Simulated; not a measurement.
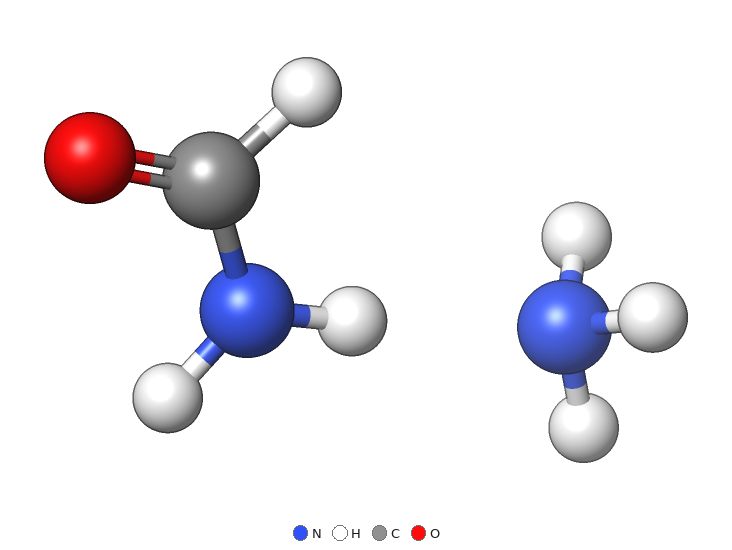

The picture shows the input geometry.

Input file:

```yaml
crystal:
  periodic: [false, false, false]
  atoms:
    - {symbol: N, position_ang: [-0.014402, 0.076304, -1.943512]}
    - {symbol: H, position_ang: [0.914097, -0.223928, -2.216131]}
    - {symbol: H, position_ang: [-0.670792, -0.405052, -2.546777]}
    - {symbol: H, position_ang: [-0.083670, 1.064052, -2.158269]}
    - {symbol: N, position_ang: [-0.446965, -0.400498, 1.029603]}
    - {symbol: C, position_ang: [0.368957, 0.208393, 1.906526]}
    - {symbol: O, position_ang: [0.317692, 0.107960, 3.111904]}
    - {symbol: H, position_ang: [-1.171451, -0.998366, 1.390678]}
    - {symbol: H, position_ang: [-0.340318, -0.268479, 0.025390]}
    - {symbol: H, position_ang: [1.127051, 0.839515, 1.400688]}
basis:
  gaussian: {orbitals: cc-pVDZ}
hamiltonian: {xc: pbe, dispersion: d4}
md: {n_steps: 60, timestep: 0.75, temperature: 200, ensemble: nvt_langevin, seed: 499, friction: 0.05, initial_velocities: maxwell_boltzmann}
```

Command:

```sh
dft run in.yaml --threads 4 --pin off --events-out ev --progress --plain --max-ram 9574MiB
```

Output (its end):

```
mean field -6155.20507576 eV, -226.1996143864 hartree, gradient 2.7e-5 eV, S^2 0.000000; 1 other end points of the search recorded, 0 dependent functions left out
the calculation of the forces begins
reference -6155.20510916 eV, -226.1996156138 hartree; 17, 17 occupied and 69, 69 virtual orbitals, 1059 factors
md step    60: t =    45.00 fs  T =    86.8 K  F+E_penalty+E_count = -6155.31101891 eV  E_kin = 0.112167 eV  (29 SCF iters, 3 dispersion substeps)
Total energy: -6155.31105231 eV, -226.2035089526 hartree
Atom 0 at     0.001641     0.048471    -1.984232 Å, force    -0.216896    -0.116922    -0.827169 eV/Å
Atom 1 at     0.899421    -0.411647    -1.721762 Å, force    -0.348690     0.098621    -0.469659 eV/Å
Atom 2 at    -0.349896    -0.387180    -2.897732 Å, force     0.666157     0.438162     1.334830 eV/Å
Atom 3 at     0.261492     1.022613    -2.248245 Å, force    -0.049559    -0.408434     0.110822 eV/Å
Atom 4 at    -0.580518    -0.352546     0.961424 Å, force     0.570465     0.962029    -1.643103 eV/Å
Atom 5 at     0.282264     0.288761     1.785125 Å, force     0.913534     0.448126     0.229453 eV/Å
Atom 6 at     0.383219     0.149269     3.006191 Å, force    -0.117055    -0.007534    -0.454160 eV/Å
Atom 7 at    -1.149289    -1.084396     1.351825 Å, force    -0.570321    -0.476614     0.210069 eV/Å
Atom 8 at    -0.563175    -0.123076    -0.089242 Å, force    -0.182649    -0.540712     1.120387 eV/Å
Atom 9 at     0.995319     0.991926     1.184157 Å, force    -0.664986    -0.396721     0.388531 eV/Å
Dipole moment:    -0.032321    -0.120336    -1.251623 e Å
```

The calculation finished and met its thresholds.

Time and hardware: the calculation behind this (10 atoms in its input) needed 21 s of wall time on 4 threads of Intel Xeon 6975P-C. The host was shared, so the time is rough. The program was a development build.
